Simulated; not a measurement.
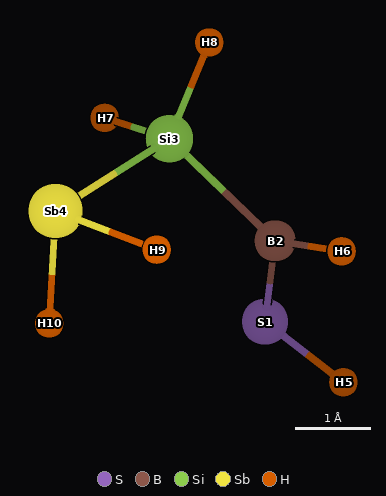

Fig. 1: The structure as given in the input (ball-and-stick view, seen at a tilt; atoms are numbered from 1 in the order of the input). Sticks mark near contacts. Bond lengths as drawn: B–H 1.19 Å, B–S 1.77 Å, B–Si 1.99 Å, H–S 1.35 Å, H–Sb 1.71 Å, H–Si 1.49 Å and Sb–Si 2.59 Å.

**Run report: BSiSbH6S, single-point calculation**

System: BSiSbH6S, multiplicity 3, SMILES SB[SiH2][SbH2].
Method: UKS wB97M-V/def2-SVP.

The geometry comes from this level: PBE0-D4/def2-TZVP.

## Input file
```yaml
crystal:
  periodic: [false, false, false]
  atoms:
    - {symbol: S, position_ang: [-1.061775, -0.037637, -2.202629]}
    - {symbol: B, position_ang: [-1.034611, -0.297575, -0.455044]}
    - {symbol: Si, position_ang: [0.603306, -1.053201, 0.387305]}
    - {symbol: Sb, position_ang: [1.856000, 0.959606, 1.420961]}
    - {symbol: H, position_ang: [-2.252171, 0.577789, -2.329661]}
    - {symbol: H, position_ang: [-1.961541, 0.047156, 0.211999]}
    - {symbol: H, position_ang: [1.546674, -1.715972, -0.555380]}
    - {symbol: H, position_ang: [0.307971, -1.991101, 1.505239]}
    - {symbol: H, position_ang: [0.398736, 1.602196, 2.042466]}
    - {symbol: H, position_ang: [1.680511, 1.857540, -0.022457]}
basis:
  gaussian: {orbitals: def2-SVP}
magnetization: {spin_polarized: true, initial_magnetization: 2}
hamiltonian: {xc: {name: wB97M-V}, dispersion: d4}
output: {forces: true}
```

Hardware: 4 threads of Arm Neoverse V1, 23 GiB of memory available, shared host.

Launch command:
```bash
dft run in.yaml --threads 4 --pin off --events-out ev --progress --plain --max-ram 10444MiB
```

## What the program printed
```
Error: invalid value for `hamiltonian.dispersion`: no damping is tabulated for this functional; type it, or the functional that lends it
```

## What the run reported

- outcome: refused by the program

## Diagnosis

This input holds a deliberate fault: damping. The program refused the input: “invalid value for `hamiltonian.dispersion`: no damping is tabulated for this functional; type it, or the functional that lends it”

The run behind this (10 atoms in its input) lasted 0.05 s of wall time on 4 threads of Arm Neoverse V1. The machine was shared with other jobs. The program was a development build.
